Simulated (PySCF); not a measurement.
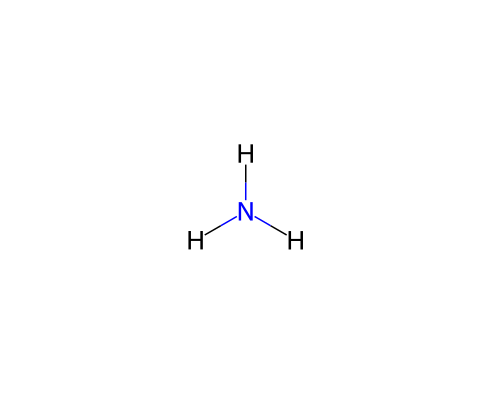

The picture comes from a calculation with PySCF.

### Write the SMILES.

N

### Give the formula, hydrogens included.

NH3.

### An optimisation with PBE0-D3(BJ)/def2-SVP gave a structure of which point group?

C3v.

The PBE0-D3(BJ)/def2-SVP geometry optimisation behind this (4 atoms in its input) took 0.92 s of wall time on one thread of Arm Neoverse V1, with a peak memory of 0.23 GiB. The host was shared with other jobs, which can slow a run.
